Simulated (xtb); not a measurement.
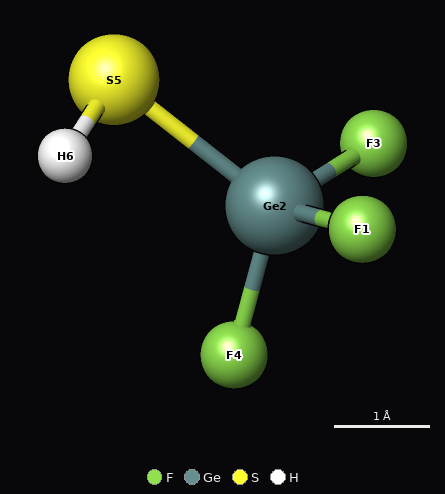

**Figure 1.** The starting structure (ball-and-stick view, seen at a tilt; atoms are numbered from 1 in the order of the input). Sticks mark near contacts.

## Molecular dynamics of GeHSF3 (charge +1) (part 1 of 2)

System: GeHSF3, charge +1, multiplicity 2.
Method: GFN2-xTB (xtb 6.7.1).

The dynamics carries a metadynamics bias. The geometry comes from this level: PBE0-D4/def2-TZVP.

## Output
```
* xtb version 6.7.1
   ID    Z sym.   atoms
    1    9 F      1, 3, 4
    2   32 Ge     2
    3   16 S      5
    4    1 H      6
spherical wallpotential with radius    4.1805004 Å

           -------------------------------------------------
          |                Calculation Setup                |
           -------------------------------------------------

          program call               : xtb in.coord --metadyn 10 --gfn 2 --input xtb.inp
          coordinate file            : in.coord
          omp threads                :                     1

           -------------------------------------------------
          |                 G F N 2 - x T B                 |
           -------------------------------------------------

      * Hamiltonian:
        H0-scaling (s, p, d)           1.850000    2.230000    2.230000
        zeta-weighting                 0.500000
      * Dispersion:
        s8                             2.700000
        a1                             0.520000
        a2                             5.000000
        s9                             5.000000
      * Repulsion:
        kExp                           1.500000    1.000000
        rExp                           1.000000
      * Coulomb:
        alpha                          2.000000
        third order                    shell-resolved
        anisotropic                    true
        a3                             3.000000
        a5                             4.000000
        cn-shift                       1.200000
        cn-exp                         4.000000
        max-rad                        5.000000

          ...................................................
          :                      SETUP                      :
          :.................................................:
          :  # basis functions                  33          :
          :  # atomic orbitals                  31          :
          :  # shells                           13          :
          :  # electrons                        31          :
          :  max. iterations                   250          :
          :  Hamiltonian                  GFN2-xTB          :
          :  restarted?                      false          :
          :  GBSA solvation                  false          :
          :  PC potential                    false          :
          :  electronic temp.          300.0000000     K    :
          :  accuracy                    1.0000000          :
          :  -> integral cutoff          0.2500000E+02      :
          :  -> integral neglect         0.1000000E-07      :
          :  -> SCF convergence          0.1000000E-05 Eh   :
          :  -> wf. convergence          0.1000000E-03 e    :
          :  Broyden damping             0.4000000          :
          :  net charge                          1          :
          :  unpaired electrons                  1          :
          ...................................................

 iter      E             dE          RMSdq      gap      omega  full diag
   1    -18.1366929 -0.181367E+02  0.146E+01    4.36       0.0  T
   2    -17.8891684  0.247525E+00  0.195E+01    6.63       1.0  T
   3    -19.3896364 -0.150047E+01  0.838E+00    5.82       1.0  T
   4    -19.3828750  0.676146E-02  0.563E+00    5.93       1.0  T
   5    -19.4692903 -0.864153E-01  0.596E-01    5.60       1.0  T
   6    -19.4699814 -0.691116E-03  0.311E-01    5.62       1.0  T
   7    -19.4701298 -0.148410E-03  0.138E-01    5.62       1.0  T
   8    -19.4701333 -0.345325E-05  0.882E-02    5.61       1.0  T
   9    -19.4701476 -0.143531E-04  0.459E-02    5.61       1.0  T
  10    -19.4701476 -0.111189E-07  0.246E-02    5.61       1.7  T
  11    -19.4701488 -0.118614E-05  0.975E-03    5.61       4.2  T
  12    -19.4701490 -0.144219E-06  0.314E-03    5.61      13.0  T
  13    -19.4701490 -0.135813E-07  0.483E-04    5.61      84.6  T
  14    -19.4701490 -0.739227E-09  0.145E-04    5.61     282.5  T

   *** convergence criteria satisfied after 14 iterations ***

         #    Occupation            Energy/Eh            Energy/eV
      -------------------------------------------------------------
         1        2.0000           -1.0671601             -29.0389
       ...           ...                  ...                  ...
        10        2.0000           -0.7418934             -20.1879
        11        2.0000           -0.7382468             -20.0887
        12        2.0000           -0.7305020             -19.8780
        13        1.9999           -0.7263175             -19.7641
        14        1.9996           -0.7249663             -19.7273
        15        1.9810           -0.7212448             -19.6261
        16        1.0194           -0.7137707             -19.4227 (HOMO)
        17                         -0.5076127             -13.8128 (LUMO)
        18                         -0.4377310             -11.9113
        19                         -0.3661986              -9.9648
        20                         -0.3593324              -9.7779
        21                         -0.3075398              -8.3686
       ...                                ...                  ...
        31                          0.7320330              19.9196
      -------------------------------------------------------------
                  HL-Gap            0.2061581 Eh            5.6098 eV
             Fermi-level           -0.6640937 Eh          -18.0709 eV

 SCC (total)                   0 d,  0 h,  0 min,  0.003 sec
 SCC setup                      ...        0 min,  0.000 sec (  1.541%)
 Dispersion                     ...        0 min,  0.000 sec (  0.489%)
 classical contributions        ...        0 min,  0.000 sec (  0.286%)
 integral evaluation            ...        0 min,  0.000 sec ( 15.507%)
 iterations                     ...        0 min,  0.002 sec ( 56.666%)
 molecular gradient             ...        0 min,  0.001 sec ( 23.643%)
 printout                       ...        0 min,  0.000 sec (  1.646%)

         :::::::::::::::::::::::::::::::::::::::::::::::::::::
         ::                     SUMMARY                     ::
         :::::::::::::::::::::::::::::::::::::::::::::::::::::
         :: total energy             -19.442432891022 Eh    ::
         :: gradient norm              0.046312480437 Eh/a0 ::
         :: HOMO-LUMO gap              5.609846817242 eV    ::
         ::.................................................::
         :: SCC energy               -19.470147797675 Eh    ::
         :: -> isotropic ES            0.136159555321 Eh    ::
         :: -> anisotropic ES          0.009749824544 Eh    ::
         :: -> anisotropic XC         -0.002279651257 Eh    ::
         :: -> dispersion             -0.003314467740 Eh    ::
         :: repulsion energy           0.027714906654 Eh    ::
         :: add. restraining           0.000000000000 Eh    ::
         :: total charge               1.000000000000 e     ::
         :::::::::::::::::::::::::::::::::::::::::::::::::::::

           -------------------------------------------------
          |                Property Printout                |
           -------------------------------------------------

    * Orbital Energies and Occupations

         #    Occupation            Energy/Eh            Energy/eV
      -------------------------------------------------------------
         1        2.0000           -1.0671601             -29.0389
       ...           ...                  ...                  ...
         4        2.0000           -1.0381555             -28.2496
         5        2.0000           -0.8691593             -23.6510
         6        2.0000           -0.7893091             -21.4782
         7        2.0000           -0.7633906             -20.7729
         8        2.0000           -0.7627775             -20.7562
         9        2.0000           -0.7579755             -20.6256
        10        2.0000           -0.7418934             -20.1879
        11        2.0000           -0.7382468             -20.0887
        12        2.0000           -0.7305020             -19.8780
        13        1.9999           -0.7263175             -19.7641
        14        1.9996           -0.7249663             -19.7273
        15        1.9810           -0.7212448             -19.6261
        16        1.0194           -0.7137707             -19.4227 (HOMO)
        17                         -0.5076127             -13.8128 (LUMO)
        18                         -0.4377310             -11.9113
        19                         -0.3661986              -9.9648
        20                         -0.3593324              -9.7779
        21                         -0.3075398              -8.3686
        22                         -0.2857646              -7.7761
        23                         -0.2230491              -6.0695
        24                         -0.2227200              -6.0605
        25                         -0.2089087              -5.6847
        26                         -0.1193246              -3.2470
        27                         -0.1009587              -2.7472
       ...                                ...                  ...
        31                          0.7320330              19.9196
      -------------------------------------------------------------
                  HL-Gap            0.2061581 Eh            5.6098 eV
             Fermi-level           -0.6640937 Eh          -18.0709 eV

     #   Z          covCN         q      C6AA      α(0)
     1   9 F        0.717    -0.095    10.216     3.774
     2  32 Ge       3.043     0.470   204.640    27.701
     3   9 F        0.717    -0.107    10.330     3.795
     4   9 F        0.717    -0.094    10.206     3.773
     5  16 S        1.815     0.588   119.360    18.389
     6   1 H        0.922     0.239     0.920     1.500

 Mol. C6AA /au·bohr⁶  :       1237.771574
 Mol. C8AA /au·bohr⁸  :      64313.195672
 Mol. α(0) /au        :         58.932229

Wiberg/Mayer (AO) data.
largest (>0.10) Wiberg bond orders for each atom

 ---------------------------------------------------------------------------
     #   Z sym  total        # sym  WBO       # sym  WBO       # sym  WBO
 ---------------------------------------------------------------------------
     1   9 F    1.457 --     2 Ge   1.154     5 S    0.159
     2  32 Ge   4.379 --     3 F    1.176     4 F    1.154     1 F    1.154
                             5 S    0.847
     3   9 F    1.428 --     2 Ge   1.176     5 S    0.105
     4   9 F    1.458 --     2 Ge   1.154     5 S    0.161
     5  16 S    2.163 --     6 H    0.891     2 Ge   0.847     4 F    0.161
                             1 F    0.159     3 F    0.105
     6   1 H    0.943 --     5 S    0.891
 ---------------------------------------------------------------------------

Topologies differ in total number of bonds
Writing topology from bond orders to xtbtopo.mol

molecular dipole:
                 x           y           z       tot (Debye)
 q only:       -0.439       2.942      -0.341
   full:       -0.516       3.088      -0.370       8.012
molecular quadrupole (traceless):
                xx          xy          yy          xz          yz          zz
 q only:       -3.602      -1.999       8.612       0.535      -1.561      -5.010
  q+dip:       -2.538      -1.855       6.798       0.596      -1.340      -4.260
   full:       -3.353      -2.222       7.714       0.456      -1.506      -4.361

           -------------------------------------------------
          | TOTAL ENERGY              -19.442432891022 Eh   |
          | GRADIENT NORM               0.046312480437 Eh/α |
          | HOMO-LUMO GAP               5.609846817242 eV   |
           -------------------------------------------------
           -------------------------------------------------
          |                  Meta Dynamics                  |
           -------------------------------------------------
 trajectories on xtb.trj or xtb.trj.<n>

 MD time /ps        :    1.00
 dt /fs             :    0.50
 SCC accuracy       :    2.00
 temperature /K     :  298.15
 max steps          :  2000
 block length (av.) :  5000
 dumpstep(trj) /fs  :   40.00    80
 dumpstep(coords)/fs: 1000.00  2000
 H atoms mass (amu) :     1
 # deg. of freedom  :    18
 SHAKE off
 --- metadynamics parameter ---
 kpush  :    0.060
 alpha  :    0.600
 update :      10
         time (ps)    <Epot>      Ekin   <T>   T     Etot       error
      0    0.00      0.00000   0.0255    0.    0.   -19.41604   -0.0009
    200    0.10    -19.31754   0.0129  862.  452.   -19.38385   -0.0057
    400    0.20    -19.36170   0.0175  835.  613.   -19.38325   -0.0031
    600    0.30    -19.37493   0.0224  773.  786.   -19.38252   -0.0027
    800    0.40    -19.38578   0.0398  889. 1396.   -19.38357   -0.0011
   1000    0.50    -19.39195   0.0177  947.  620.   -19.38243   -0.0019
   1200    0.60    -19.39699   0.0343 1019. 1203.   -19.38229   -0.0018
   1400    0.70    -19.39934   0.0433 1026. 1520.   -19.38182   -0.0022
   1600    0.80    -19.40048   0.0334 1009. 1170.   -19.38317   -0.0007
   1800    0.90    -19.40220   0.0474 1025. 1664.   -19.38371   -0.0000
 average properties
 Epot               :  -19.403347245395626
 Epot (accurate SCC):  -19.412987795544439
 Ekin               :   2.9361026165800233E-002
 Etot               :  -19.373986219229828
 T                  :   1030.1652783014838
 normal exit of md()

------------------------------------------------------------------------
------------------------------------------------------------------------
 total:
 *  cpu-time:     0 d,  0 h,  0 min,  3.861 sec
 * ratio c/w:     1.000 speedup
 SCF:
 *  cpu-time:     0 d,  0 h,  0 min,  0.003 sec
 * ratio c/w:     1.000 speedup
 MD:
 *  cpu-time:     0 d,  0 h,  0 min,  3.853 sec
 * ratio c/w:     1.000 speedup
```

Hardware: one thread of AMD EPYC 9R45 (Zen 5). The host was shared with other jobs.
